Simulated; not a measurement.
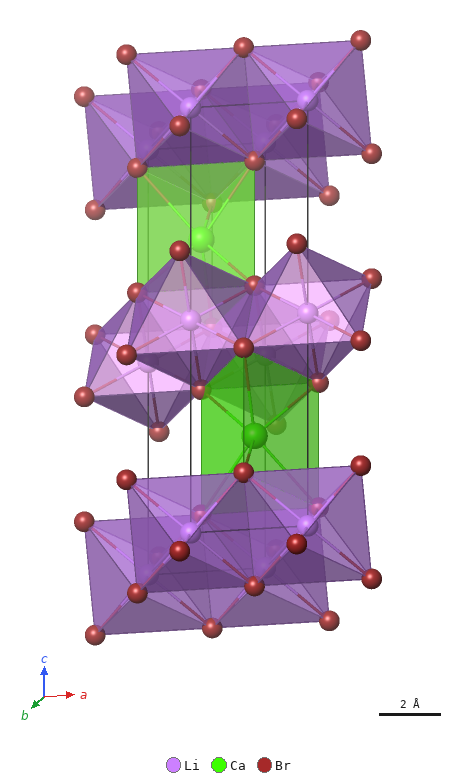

*The structure (polyhedral view of the cell of the calculation, seen at an oblique angle; polyhedra are completed across the faces of the cell). An atom can appear more than once, as a periodic image.*

# Single-point calculation of LiCaBr2

The run: single-point calculation of LiCaBr2 (P6₃/mmc, 8 atoms in the cell). Method and program: DFT, PBE, plane waves, PAW, no spin polarisation.

The structure was made by a generator, so it may or may not be a known phase.

The input
```yaml
crystal:
  lattice:
    - [3.9404904258, 0.0, 0.0]
    - [-1.9702452129, 3.4125648121, 0.0]
    - [0.0, 0.0, 15.2615317218]
  atoms:
    - { symbol: Li, position: [0.0, 0.0, 0.0] }
    - { symbol: Li, position: [0.0, 0.0, 0.5] }
    - { symbol: Ca, position: [0.3333333333, 0.6666666667, 0.75] }
    - { symbol: Ca, position: [0.6666666667, 0.3333333333, 0.25] }
    - { symbol: Br, position: [0.6666666667, 0.3333333333, 0.8968816382] }
    - { symbol: Br, position: [0.6666666667, 0.3333333333, 0.6031183618] }
    - { symbol: Br, position: [0.3333333333, 0.6666666667, 0.3968816382] }
    - { symbol: Br, position: [0.3333333333, 0.6666666667, 0.1031183618] }
basis:
  ecutwfc: 420
  xc_grid: 2
kpoints:
  mp_grid: { grid: [12, 12, 4] }
hamiltonian:
  xc: pbe
scf:
  occupations: { method: gaussian, width: 0.1 }
output:
  forces: true
  eigenvalues: true
  stress: true
```

Launch command:
```bash
dft run input.yaml --threads 1 --pin off --max-ram 2560MiB --backend cpu --events-out ev --progress --plain --runs-dir out
```

Log
```
Engine: dft, aarch64-unknown-linux-gnu
Pseudopotentials: kind: paw
Pseudopotential: Li, paw, valence charge 3, recommended cutoff 420 eV (normal), Li.paw
Pseudopotential: Ca, paw, valence charge 10, recommended cutoff 420 eV (normal), Ca.paw
Pseudopotential: Br, paw, valence charge 7, recommended cutoff 420 eV (normal), Br.paw
Functional definition: PBE
  parameter kappa = 0.804
  parameter beta = 0.06672455060314922
  exchange = pbe_x(kappa = kappa, mu = beta*pi^2/3)
  correlation = pbe_c(beta = beta)
Crystal: 8 atoms, lattice volume = 205.225 Å³
Basis set: ecut = 420 eV, 4071 PW (Γ), exchange–correlation on 54×54×216 points (8 copies of the dense FFT grid, shifted against one another)
Bands: 35, of which v1, the nominal top of the filled ones, is band 27 counted from 1 (26 counted from 0)
Symmetry: 24 space group operations
Space group: P63/mmc (ITA 194), of the structure as read, at distance tolerance 5.9e-5 Å
k-points: 57 of 576
Non-local potential: Li, projectors of the file, l = 0: 3, l = 1: 2, l = 2: 1
Non-local potential: Ca, projectors of the file, l = 0: 3, l = 1: 2, l = 2: 2
Non-local potential: Br, projectors of the file, l = 0: 2, l = 1: 2, l = 2: 2
PAW form: soft (Blöchl's): semilocal exchange-correlation on the pseudo side does not see the compensation charge
PAW one-centre angular grid: Li, 110 points (default); XC on 64 Gauss nodes
PAW one-centre angular grid: Ca, 110 points (default); XC on 64 Gauss nodes
PAW one-centre angular grid: Br, 110 points (default); XC on 64 Gauss nodes
Initial density: superposition of atomic densities (neutral atoms: chi_scale 0, normalization atom), corrected by the library's trained network
Initial wavefunctions: pseudopotential atomic-orbital guess
Functional: x = pbe(κ = 0.804, μ = 0.2195149727645171), c = pbe(β = 0.06672455060314922)
SCF iter   1: F=—  HF=-15186.805470 eV  |F-HF|=—  |Δ(HF+E_count)|=         —  Δρ=4.23e-3  dr2=1.88e-1  ethr=1.77e-3  ⟨swp⟩=11.6  Hψ=12540  notcnv=0
preconditioner: auto → Kerker (q_TF=auto, 2.184 Å⁻¹)  [metal: Δε(μ)=0.028 eV  Ē_g=6.979 eV  σ=0.100 eV  W_gap=0.15  n_scr=40 (ndim 8)  ℏωp=13.2 eV  f_vac=0.000  D(μ)=5.80/eV (n_scr^D=52)]
SCF iter   2: F=—  HF=-15186.784556 eV  |F-HF|=—  |Δ(HF+E_count)|=   2.09e-2  Δρ=2.51e-3  dr2=8.80e-2  ethr=3.49e-4  ⟨swp⟩=1.0  Hψ=2451  notcnv=0  defer=3
SCF iter   3: F=—  HF=-15186.765926 eV  |F-HF|=—  |Δ(HF+E_count)|=   1.86e-2  Δρ=9.31e-4  dr2=1.51e-2  ethr=1.63e-4  ⟨swp⟩=2.2  Hψ=2272  notcnv=0  defer=3
SCF iter   4: F=—  HF=-15186.762442 eV  |F-HF|=—  |Δ(HF+E_count)|=   3.48e-3  Δρ=3.44e-4  dr2=4.85e-4  ethr=2.80e-5  ⟨swp⟩=2.0  Hψ=2482  notcnv=0  defer=3
SCF iter   5: F=—  HF=-15186.762487 eV  |F-HF|=—  |Δ(HF+E_count)|=   4.57e-5  Δρ=1.05e-4  dr2=4.67e-5  ethr=8.98e-7  ⟨swp⟩=2.0  Hψ=2922  notcnv=0  defer=52
SCF iter   6: F=—  HF=-15186.762625 eV  |F-HF|=—  |Δ(HF+E_count)|=   1.38e-4  Δρ=2.72e-5  dr2=4.26e-6  ethr=8.65e-8  ⟨swp⟩=2.0  Hψ=2704  notcnv=0  defer=122
SCF iter   7: F=—  HF=-15186.762626 eV  |F-HF|=—  |Δ(HF+E_count)|=   9.14e-7  Δρ=6.96e-6  dr2=1.63e-7  ethr=7.89e-9  ⟨swp⟩=2.0  Hψ=2635  notcnv=0  defer=122
SCF iter   8: F=-15186.762626 eV  HF=-15186.762626 eV  |F-HF|=5.78e-10  |Δ(HF+E_count)|=   8.12e-8  Δρ=2.01e-6  dr2=1.71e-8  ethr=1.85e-10  ⟨swp⟩=12.2  Hψ=9975  notcnv=0
SCF 1 converged in 8 iterations: F = -15186.762626 eV  dr2 = 1.71e-8
  greatest PAW one-centre occupation: 1.000 electrons in one spin orbital (limit 2), on the Li atom at site 0 (counted from 0), in its partial waves of l = 0
SCF converged after 8 iterations
Free energy (F): -15186.762626 eV
Harris-Foulkes:  -15186.762626 eV  (|F-HF|=5.78e-10)
Internal energy: -15186.731372 eV  (E = F + TS)
E sigma→0 (E₀):  -15186.746999 eV
Entropy (-TS):   -0.031253 eV (-3.907 meV/atom)
Fermi energy:    6.868590 eV
--- Per-component energies (eV) ---
  E_band       = -544.307128
  E_kinetic    = 1133.327398
  E_local      = -2644.879904  (includes V_loc(G=0)·N_el)
  E_nonlocal   = 342.457584
  E_hartree    = 805.700672
  E_xc         = -1354.907031
  E_vxc        = -785.606126  (∫ρ·V_xc dr)
  E_paw        = -10745.272792  (= ΣΔE_a)
  E_vpaw       = -201.008163  (= ΣTr[D̂ρ^β])
  E_aug_tail   = 0.000018  (compensation charges beyond the density's cutoff)
  E_ewald      = -2723.157319
  E_smearing   = -0.031253  (= −TS)
  E_closure    = 0.000000  (closes the sum)
  Σ components = -15186.762626   (vs F -15186.762626, Δ=0.00e0)
--- Forces (eV/Å), atoms counted from 1 ---
  atom   1  Li    -0.00000000     0.00000000    -0.00000000
  atom   2  Li    -0.00000000    -0.00000000     0.00000000
  atom   3  Ca     0.00000000    -0.00000000     0.00000000
  atom   4  Ca     0.00000000     0.00000000     0.00000000
  atom   5  Br     0.00000000    -0.00000000    -0.00173573
  atom   6  Br     0.00000000    -0.00000000     0.00173573
  atom   7  Br     0.00000000     0.00000000    -0.00173573
  atom   8  Br     0.00000000     0.00000000     0.00173573
  max |Σ_I F_I| component: 1.62e-17 eV/Å
--- Stress (GPa, compression-positive) ---
       -0.014630       0.000000       0.000000
        0.000000      -0.014630       0.000000
        0.000000       0.000000      -0.010459
  P = ⅓ Tr σ = -0.0132 GPa (-0.132 kbar)
--- Band table (eV; the first three rows and the last of 57) ---
  k-point 0: bands = ["-41.5788", "-41.5788", "-35.7447", "-35.7447", "-16.7974", "-16.7972", "-16.6900", "-16.6900", "-16.6900", "-16.6900", "-10.5414", "-10.4689", "-10.3069", "-10.2281", "-0.0018", "0.6414", "1.0619", "2.0884", "2.4889", "2.4889", "2.5195", "2.5195", "2.6211", "2.6211", "2.6575", "2.6575", "5.7093", "6.6363", "7.9120", "8.0397", "8.4485", "8.6854", "8.6854", "8.7312", "8.7355"]
  k-point 1: bands = ["-41.5788", "-41.5788", "-35.7447", "-35.7447", "-16.7973", "-16.7972", "-16.6900", "-16.6900", "-16.6900", "-16.6900", "-10.5332", "-10.4833", "-10.2916", "-10.2373", "0.0530", "0.4519", "1.2997", "1.9678", "2.4925", "2.4925", "2.5138", "2.5138", "2.6277", "2.6277", "2.6530", "2.6530", "5.8394", "6.4876", "7.9109", "8.0077", "8.5387", "8.6926", "8.6926", "8.7259", "8.7280"]
  k-point 2: bands = ["-41.5788", "-41.5788", "-35.7447", "-35.7447", "-16.7973", "-16.7973", "-16.6900", "-16.6900", "-16.6900", "-16.6900", "-10.5110", "-10.5110", "-10.2617", "-10.2617", "0.2117", "0.2117", "1.6659", "1.6659", "2.5022", "2.5022", "2.5022", "2.5022", "2.6413", "2.6413", "2.6413", "2.6413", "6.1549", "6.1549", "7.9460", "7.9460", "8.6706", "8.6706", "8.7102", "8.7102", "8.7102"]
  k-point 56: bands = ["-41.5782", "-41.5782", "-35.7351", "-35.7351", "-16.7701", "-16.7701", "-16.7674", "-16.7674", "-16.7602", "-16.7602", "-10.0631", "-10.0631", "-10.0609", "-10.0609", "0.6569", "0.6569", "0.7124", "0.7124", "0.7277", "0.7277", "1.0889", "1.0889", "1.6766", "1.6766", "1.8439", "1.8439", "7.3794", "7.3794", "8.6177", "8.6177", "8.7282", "8.7282", "9.2136", "9.2136", "9.5692"]
```

Key numbers

```tsv
quantity	value
outcome	converged
space group (tolerance 0.01 Å)	P6₃/mmc (194)
electrons treated	54
free energy	−15186.7626 eV
Fermi energy	6.869 eV
gap on the k-point mesh	none (metallic)
pressure	−0.01 GPa
largest force (length of the vector)	0.002 eV/Å
hardware	1 thread of Arm Neoverse N1, 54 GiB of memory available, shared host
wall time	38 s
peak memory	0.58 GiB
```

Remarks

Settings chosen away from the usual ones: basis.xc_grid set to 2.
